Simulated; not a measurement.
# Geometry relaxation, with input and output: MgO (part 1 of 2)

System: MgO (Fm-3m, 2 atoms in the cell).
Method: DFT, PBE, PAW with the program's default frozen-core files, scalar-relativistic, no spin polarisation.

The structure was built on a prototype by a generator; it need not be a known phase. It belongs to a series of runs on one base structure; here: cell relaxed at zero pressure. Figures and captions count atoms from 1; the log counts them from 0 in places.

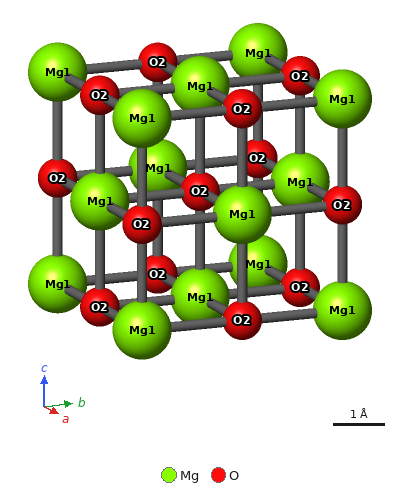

Fig. 1: The starting structure (ball-and-stick view of the cell 4 times as large as that of the calculation, set on its symmetry axes, seen slightly off an axis; atoms are numbered from 1 in the order of the input). Near neighbours in the crystal (not all of them lie inside the picture): Mg has 6 O at 2.15 Å; O has 6 Mg at 2.15 Å.

Input file
```yaml
crystal:
  lattice:
    - [0.0, 2.15443469, 2.15443469]
    - [2.15443469, 0.0, 2.15443469]
    - [2.15443469, 2.15443469, 0.0]
  atoms:
    - { symbol: Mg, position: [0.0, 0.0, 0.0] }
    - { symbol: O, position: [0.5, 0.5, 0.5] }
kpoints:
  mp_grid: { grid: [16, 16, 16] }
scf:
  occupations: { method: fermi_dirac, width: 0.05 }
hamiltonian:
  xc: pbe
  pseudopotentials: { kind: paw }
output:
  forces: true
  stress: true
  write_density: true
  write_potential: true
  elf: true
  volumetric_format: npy
relax:
  f_tol: 0.005
  max_steps: 40
  cell: {}
```

Command:
```bash
dft run input.yaml --threads 1 --pin off --max-ram 3584MiB --backend cpu --events-out ev --progress --plain --runs-dir out
```

The program's output
```
Engine: dft, x86_64-unknown-linux-gnu
Pseudopotentials: kind: paw
Pseudopotential: Mg, paw, valence charge 10, recommended cutoff 420 eV (normal), Mg.paw
Pseudopotential: O, paw, valence charge 6, recommended cutoff 420 eV (normal), O.paw
Functional definition: PBE
  parameter kappa = 0.804
  parameter beta = 0.06672455060314922
  exchange = pbe_x(kappa = kappa, mu = beta*pi^2/3)
  correlation = pbe_c(beta = beta)
Crystal: 2 atoms, lattice volume = 20.000 Å³
Basis set: ecut = 420 eV, 387 PW (Γ), exchange–correlation on 48×48×48 points (8 copies of the dense FFT grid, shifted against one another)
Bands: 12, of which v1, the nominal top of the filled ones, is band 8 counted from 1 (7 counted from 0)
Symmetry: 48 space group operations
Space group: Fm-3m (ITA 225), of the structure as read, at distance tolerance 2.7e-5 Å
k-points: 145 of 4096
Non-local potential: Mg, projectors of the file, l = 0: 3, l = 1: 2, l = 2: 1
Non-local potential: O, projectors of the file, l = 0: 2, l = 1: 2, l = 2: 1
PAW form: soft (Blöchl's): semilocal exchange-correlation on the pseudo side does not see the compensation charge
PAW one-centre angular grid: Mg, 110 points (default); XC on 64 Gauss nodes
PAW one-centre angular grid: O, 110 points (default); XC on 64 Gauss nodes
Initial density: superposition of atomic densities (neutral atoms: chi_scale 0, normalization atom), corrected by the library's trained network
Initial wavefunctions: pseudopotential atomic-orbital guess
Functional: x = pbe(κ = 0.804, μ = 0.2195149727645171), c = pbe(β = 0.06672455060314922)
SCF iter   1: F=—  HF=-2494.125849 eV  |F-HF|=—  |Δ(HF+E_count)|=         —  Δρ=9.49e-4  dr2=1.23e-4  ethr=1.77e-3  ⟨swp⟩=5.7  Hψ=9959  notcnv=0
preconditioner: auto → none  [insulator: Δε(μ)=4.113 eV  Ē_g=17.770 eV  σ=0.050 eV  W_gap=1.00  n_scr=8 (ndim 8)  ℏωp=23.5 eV  f_vac=0.000  D(μ)=0.00/eV (n_scr^D=0)  ε∞_Penn≈2.7]
SCF iter   2: F=—  HF=-2494.125952 eV  |F-HF|=—  |Δ(HF+E_count)|=   1.03e-4  Δρ=4.01e-4  dr2=1.31e-5  ethr=7.66e-7  ⟨swp⟩=2.9  Hψ=4317  notcnv=0
SCF iter   3: F=—  HF=-2494.125959 eV  |F-HF|=—  |Δ(HF+E_count)|=   6.41e-6  Δρ=2.03e-4  dr2=2.33e-6  ethr=8.18e-8  ⟨swp⟩=2.1  Hψ=2148  notcnv=0
SCF iter   4: F=—  HF=-2494.125976 eV  |F-HF|=—  |Δ(HF+E_count)|=   1.78e-5  Δρ=4.64e-5  dr2=2.98e-7  ethr=1.45e-8  ⟨swp⟩=2.0  Hψ=2320  notcnv=0
iter 5 did not close the SCF: its close was put off for the readings that it lacked (scf_convergence_deferred on its scf_iter line)
SCF iter   5: F=-2494.125976 eV  HF=-2494.125976 eV  |F-HF|=5.23e-8  |Δ(HF+E_count)|=   1.71e-8  Δρ=2.03e-5  dr2=6.31e-8  ethr=1.86e-9  ⟨swp⟩=1.2  Hψ=1803  notcnv=0
SCF iter   6: F=-2494.125976 eV  HF=-2494.125976 eV  |F-HF|=1.43e-8  |Δ(HF+E_count)|=   1.20e-8  Δρ=1.02e-5  dr2=1.68e-8  ethr=3.95e-10  ⟨swp⟩=6.0  Hψ=8941  notcnv=0
SCF 1 converged in 6 iterations: F = -2494.125976 eV  dr2 = 1.68e-8
  greatest PAW one-centre occupation: 1.000 electrons in one spin orbital (limit 2), on the Mg atom at site 0 (counted from 0), in its partial waves of l = 0
relax step   1: F+E_penalty+E_count = -2494.12597630 eV  Δ(F+E_penalty+E_count) = +0.000e0 eV  max|allowed force component| = 9.269e-30 eV/Å  Δτ_max = 0.0000 Å  P = -5.313 GPa  Ω = 20.000 Å³  (6 SCF iters, dr2 threshold 1.00e-7 eV, accepted)
Crystal: 2 atoms, lattice volume = 19.649 Å³
Initial density: handed on by an earlier stage of this run
Initial wavefunctions: those handed on with the density
iter 1 solved again at ethr=2.57e-6 eV; its pass at ethr=3.10e-3 eV (dr2=4.11e-4 eV) is discarded
SCF iter   1: F=—  HF=-2494.136395 eV  |F-HF|=—  |Δ(HF+E_count)|=         —  Δρ=1.62e-3  dr2=4.02e-4  ethr=2.57e-6  ⟨swp⟩=2.2  Hψ=12306  notcnv=0
preconditioner: auto → none  [insulator: Δε(μ)=4.273 eV  Ē_g=17.968 eV  σ=0.050 eV  W_gap=1.00  n_scr=8 (ndim 8)  ℏωp=23.7 eV  f_vac=0.000  D(μ)=0.00/eV (n_scr^D=0)  ε∞_Penn≈2.7]
SCF iter   2: F=—  HF=-2494.136291 eV  |F-HF|=—  |Δ(HF+E_count)|=   1.04e-4  Δρ=5.82e-4  dr2=5.67e-5  ethr=2.51e-6  ⟨swp⟩=2.5  Hψ=2296  notcnv=0
SCF iter   3: F=—  HF=-2494.136274 eV  |F-HF|=—  |Δ(HF+E_count)|=   1.69e-5  Δρ=1.08e-4  dr2=1.72e-6  ethr=3.54e-7  ⟨swp⟩=2.0  Hψ=2271  notcnv=0
iter 4 did not close the SCF: its close was put off for the readings that it lacked (scf_convergence_deferred on its scf_iter line)
SCF iter   4: F=-2494.136274 eV  HF=-2494.136274 eV  |F-HF|=6.84e-9  |Δ(HF+E_count)|=   6.38e-7  Δρ=9.50e-6  dr2=1.84e-8  ethr=1.07e-8  ⟨swp⟩=2.0  Hψ=2290  notcnv=0
iter 5 did not close the SCF: its close was put off for the readings that it lacked (scf_convergence_deferred on its scf_iter line)
SCF iter   5: F=-2494.136274 eV  HF=-2494.136274 eV  |F-HF|=8.53e-10  |Δ(HF+E_count)|=   1.82e-9  Δρ=2.98e-6  dr2=8.83e-10  ethr=1.15e-10  ⟨swp⟩=2.5  Hψ=2471  notcnv=0
SCF iter   6: F=-2494.136274 eV  HF=-2494.136274 eV  |F-HF|=3.64e-12  |Δ(HF+E_count)|=  3.56e-10  Δρ=1.70e-7  dr2=1.50e-12  ethr=5.52e-12  ⟨swp⟩=4.3  Hψ=8138  notcnv=0
SCF 2 converged in 6 iterations: F = -2494.136274 eV  dr2 = 1.50e-12
relax step   2: F+E_penalty+E_count = -2494.13627448 eV  Δ(F+E_penalty+E_count) = -1.030e-2 eV  max|allowed force component| = 5.276e-30 eV/Å  Δτ_max = 0.0000 Å  P = -2.864 GPa  Ω = 19.649 Å³  energy of the carried Pulay correction = +1.314e-3 eV  (6 SCF iters, dr2 threshold 2.00e-7 eV, accepted)
Crystal: 2 atoms, lattice volume = 19.255 Å³
Basis set: ecut = 420 eV, 339 PW (Γ), exchange–correlation on 48×48×48 points (8 copies of the dense FFT grid, shifted against one another)
iter 1 solved again at ethr=3.36e-6 eV; its pass at ethr=3.10e-3 eV (dr2=5.37e-4 eV) is discarded
SCF iter   1: F=—  HF=-2494.141351 eV  |F-HF|=—  |Δ(HF+E_count)|=         —  Δρ=1.93e-3  dr2=5.61e-4  ethr=3.36e-6  ⟨swp⟩=1.3  Hψ=12478  notcnv=0
preconditioner: auto → none  [insulator: Δε(μ)=4.462 eV  Ē_g=18.199 eV  σ=0.050 eV  W_gap=1.00  n_scr=8 (ndim 8)  ℏωp=23.9 eV  f_vac=0.000  D(μ)=0.00/eV (n_scr^D=0)  ε∞_Penn≈2.7]
SCF iter   2: F=—  HF=-2494.141203 eV  |F-HF|=—  |Δ(HF+E_count)|=   1.48e-4  Δρ=6.84e-4  dr2=7.71e-5  ethr=3.36e-6  ⟨swp⟩=2.5  Hψ=2261  notcnv=0
SCF iter   3: F=—  HF=-2494.141183 eV  |F-HF|=—  |Δ(HF+E_count)|=   2.02e-5  Δρ=1.28e-4  dr2=2.27e-6  ethr=4.82e-7  ⟨swp⟩=2.0  Hψ=2288  notcnv=0
iter 4 did not close the SCF: its close was put off for the readings that it lacked (scf_convergence_deferred on its scf_iter line)
SCF iter   4: F=-2494.141184 eV  HF=-2494.141184 eV  |F-HF|=6.26e-9  |Δ(HF+E_count)|=   8.41e-7  Δρ=1.02e-5  dr2=1.89e-8  ethr=1.42e-8  ⟨swp⟩=2.0  Hψ=2310  notcnv=0
iter 5 did not close the SCF: its close was put off for the readings that it lacked (scf_convergence_deferred on its scf_iter line)
SCF iter   5: F=-2494.141184 eV  HF=-2494.141184 eV  |F-HF|=8.69e-10  |Δ(HF+E_count)|=   1.21e-9  Δρ=2.95e-6  dr2=8.78e-10  ethr=1.18e-10  ⟨swp⟩=2.2  Hψ=2318  notcnv=0
SCF iter   6: F=-2494.141184 eV  HF=-2494.141184 eV  |F-HF|=5.00e-12  |Δ(HF+E_count)|=  3.58e-10  Δρ=1.84e-7  dr2=1.57e-12  ethr=5.49e-12  ⟨swp⟩=4.5  Hψ=8164  notcnv=0
SCF 3 converged in 6 iterations: F = -2494.141184 eV  dr2 = 1.57e-12
relax step   3: F+E_penalty+E_count = -2494.14118362 eV  Δ(F+E_penalty+E_count) = -4.909e-3 eV  max|allowed force component| = 7.609e-30 eV/Å  Δτ_max = 0.0000 Å  P = +0.150 GPa  Ω = 19.255 Å³  energy of the carried Pulay correction = +2.821e-3 eV  (6 SCF iters, dr2 threshold 2.00e-7 eV, accepted)
Crystal: 2 atoms, lattice volume = 19.274 Å³
iter 1 solved again at ethr=9.40e-9 eV; its pass at ethr=3.10e-3 eV (dr2=1.50e-6 eV) is discarded
SCF iter   1: F=—  HF=-2494.141131 eV  |F-HF|=—  |Δ(HF+E_count)|=         —  Δρ=9.64e-5  dr2=1.42e-6  ethr=9.40e-9  ⟨swp⟩=2.6  Hψ=12148  notcnv=0
preconditioner: auto → none  [insulator: Δε(μ)=4.447 eV  Ē_g=18.181 eV  σ=0.050 eV  W_gap=1.00  n_scr=8 (ndim 8)  ℏωp=23.9 eV  f_vac=0.000  D(μ)=0.00/eV (n_scr^D=0)  ε∞_Penn≈2.7]
SCF iter   2: F=—  HF=-2494.141118 eV  |F-HF|=—  |Δ(HF+E_count)|=   1.33e-5  Δρ=3.53e-5  dr2=2.07e-7  ethr=8.85e-9  ⟨swp⟩=2.6  Hψ=2464  notcnv=0
iter 3 did not close the SCF: its close was put off for the readings that it lacked (scf_convergence_deferred on its scf_iter line)
SCF iter   3: F=-2494.141118 eV  HF=-2494.141118 eV  |F-HF|=1.27e-9  |Δ(HF+E_count)|=   2.13e-8  Δρ=6.19e-6  dr2=5.10e-9  ethr=1.29e-9  ⟨swp⟩=2.0  Hψ=2284  notcnv=0
iter 4 did not close the SCF: its close was put off for the readings that it lacked (scf_convergence_deferred on its scf_iter line)
SCF iter   4: F=-2494.141118 eV  HF=-2494.141118 eV  |F-HF|=7.46e-11  |Δ(HF+E_count)|=   2.03e-9  Δρ=8.15e-7  dr2=1.51e-10  ethr=3.18e-11  ⟨swp⟩=2.0  Hψ=2213  notcnv=0
iter 5 did not close the SCF: its close was put off for the readings that it lacked (scf_convergence_deferred on its scf_iter line)
SCF iter   5: F=-2494.141118 eV  HF=-2494.141118 eV  |F-HF|=1.36e-12  |Δ(HF+E_count)|=  1.00e-11  Δρ=2.00e-7  dr2=3.27e-12  ethr=1.00e-12  ⟨swp⟩=2.2  Hψ=2401  notcnv=0
SCF iter   6: F=-2494.141118 eV  HF=-2494.141118 eV  |F-HF|=0.00e0  |Δ(HF+E_count)|=    0.00e0  Δρ=2.10e-8  dr2=2.81e-14  ethr=1.00e-12  ⟨swp⟩=3.9  Hψ=6723  notcnv=0
SCF 4 converged in 6 iterations: F = -2494.141118 eV  dr2 = 2.81e-14
relax step   4: F+E_penalty+E_count = -2494.14111797 eV  Δ(F+E_penalty+E_count) = +6.565e-5 eV  max|allowed force component| = 5.338e-29 eV/Å  Δτ_max = 0.0000 Å  P = -0.004 GPa  Ω = 19.274 Å³  energy of the carried Pulay correction = +2.747e-3 eV  (6 SCF iters, accepted)
Initial wavefunctions: pseudopotential atomic-orbital guess (no wavefunctions were taken with the density)
iter 1 solved again at ethr=1.02e-7 eV; its pass at ethr=3.10e-3 eV (dr2=1.63e-5 eV) is discarded
SCF iter   1: F=—  HF=-2494.138963 eV  |F-HF|=—  |Δ(HF+E_count)|=         —  Δρ=2.80e-4  dr2=2.17e-6  ethr=1.02e-7  ⟨swp⟩=2.9  Hψ=14521  notcnv=0
preconditioner: auto → none  [insulator: Δε(μ)=4.445 eV  Ē_g=18.182 eV  σ=0.050 eV  W_gap=1.00  n_scr=8 (ndim 8)  ℏωp=23.9 eV  f_vac=0.000  D(μ)=0.00/eV (n_scr^D=0)  ε∞_Penn≈2.7]
SCF iter   2: F=—  HF=-2494.138953 eV  |F-HF|=—  |Δ(HF+E_count)|=   1.05e-5  Δρ=1.28e-4  dr2=3.71e-7  ethr=1.36e-8  ⟨swp⟩=2.0  Hψ=2307  notcnv=0
SCF iter   3: F=—  HF=-2494.138954 eV  |F-HF|=—  |Δ(HF+E_count)|=   1.08e-6  Δρ=1.74e-5  dr2=7.59e-9  ethr=2.32e-9  ⟨swp⟩=2.0  Hψ=2320  notcnv=0
SCF iter   4: F=—  HF=-2494.138954 eV  |F-HF|=—  |Δ(HF+E_count)|=   2.75e-8  Δρ=9.32e-7  dr2=5.90e-11  ethr=4.75e-11  ⟨swp⟩=2.0  Hψ=2320  notcnv=0
iter 5 did not close the SCF: its close was put off for the readings that it lacked (scf_convergence_deferred on its scf_iter line)
SCF iter   5: F=-2494.138954 eV  HF=-2494.138954 eV  |F-HF|=6.37e-12  |Δ(HF+E_count)|=  1.04e-10  Δρ=2.29e-7  dr2=2.86e-12  ethr=1.00e-12  ⟨swp⟩=2.0  Hψ=2900  notcnv=0
SCF iter   6: F=-2494.138954 eV  HF=-2494.138954 eV  |F-HF|=4.55e-13  |Δ(HF+E_count)|=  7.28e-12  Δρ=9.84e-9  dr2=1.00e-14  ethr=1.00e-12  ⟨swp⟩=3.7  Hψ=6511  notcnv=0
SCF 5 converged in 6 iterations: F = -2494.138954 eV  dr2 = 1.00e-14
relax step   5: F+E_penalty+E_count = -2494.13895369 eV  Δ(F+E_penalty+E_count) = +2.164e-3 eV  max|allowed force component| = 4.970e-29 eV/Å  Δτ_max = 0.0000 Å  P = -0.238 GPa  Ω = 19.274 Å³  stress off target by 2.38e-1 GPa  SCF on the basis re-selected at this cell (its energy is not comparable with the rows above)  (6 SCF iters)
basis re-selected at this cell: Δ(F+E_penalty+E_count) = +2.164e-3 eV, ΔP = -0.234 GPa vs the last step (what re-selecting the basis moved, of the pressure what is left beyond the Pulay correction that the steps carried, after the strain that the cell walked since its last selection, with what the two solves' SCF thresholds leave and, on support functions, any second-order correction that the steps lacked; it is no measure of the basis error at this ecutwfc). This SCF's stress stands 2.38e-1 GPa from its target on what of the cell is left free (relax.cell.stress_tol is 5.00e-2 GPa) and its largest allowed force component is 4.97e-29 eV/Å (relax.f_tol is 5.00e-3 eV/Å): not within both, so this SCF does not close the relaxation
Crystal: 2 atoms, lattice volume = 19.244 Å³
iter 1 solved again at ethr=2.33e-8 eV; its pass at ethr=3.10e-3 eV (dr2=3.73e-6 eV) is discarded
SCF iter   1: F=—  HF=-2494.139101 eV  |F-HF|=—  |Δ(HF+E_count)|=         —  Δρ=1.53e-4  dr2=3.54e-6  ethr=2.33e-8  ⟨swp⟩=2.5  Hψ=12089  notcnv=0
preconditioner: auto → none  [insulator: Δε(μ)=4.461 eV  Ē_g=18.200 eV  σ=0.050 eV  W_gap=1.00  n_scr=8 (ndim 8)  ℏωp=23.9 eV  f_vac=0.000  D(μ)=0.00/eV (n_scr^D=0)  ε∞_Penn≈2.7]
SCF iter   2: F=—  HF=-2494.139088 eV  |F-HF|=—  |Δ(HF+E_count)|=   1.35e-5  Δρ=5.24e-5  dr2=4.56e-7  ethr=2.21e-8  ⟨swp⟩=2.3  Hψ=2164  notcnv=0
iter 3 did not close the SCF: its close was put off for the readings that it lacked (scf_convergence_deferred on its scf_iter line)
SCF iter   3: F=-2494.139087 eV  HF=-2494.139087 eV  |F-HF|=1.23e-9  |Δ(HF+E_count)|=   4.29e-8  Δρ=1.04e-5  dr2=1.61e-8  ethr=2.85e-9  ⟨swp⟩=2.0  Hψ=2243  notcnv=0
iter 4 did not close the SCF: its close was put off for the readings that it lacked (scf_convergence_deferred on its scf_iter line)
SCF iter   4: F=-2494.139087 eV  HF=-2494.139087 eV  |F-HF|=1.68e-11  |Δ(HF+E_count)|=   4.61e-9  Δρ=1.01e-6  dr2=9.35e-11  ethr=1.00e-10  ⟨swp⟩=2.0  Hψ=2282  notcnv=0
iter 5 did not close the SCF: its close was put off for the readings that it lacked (scf_convergence_deferred on its scf_iter line)
SCF iter   5: F=-2494.139087 eV  HF=-2494.139087 eV  |F-HF|=2.27e-12  |Δ(HF+E_count)|=  1.50e-11  Δρ=1.32e-7  dr2=2.20e-12  ethr=1.00e-12  ⟨swp⟩=1.5  Hψ=1990  notcnv=0
SCF iter   6: F=-2494.139087 eV  HF=-2494.139087 eV  |F-HF|=9.09e-13  |Δ(HF+E_count)|=  1.36e-12  Δρ=1.45e-8  dr2=1.16e-14  ethr=1.00e-12  ⟨swp⟩=3.9  Hψ=6815  notcnv=0
SCF 6 converged in 6 iterations: F = -2494.139087 eV  dr2 = 1.16e-14
```

Timing: the run behind this (2 atoms in its input) needed 12 s of wall time on one thread of Intel Xeon Platinum 8488C (Sapphire Rapids), with a peak memory of 0.37 GiB. The host was shared, and the program was a development build.
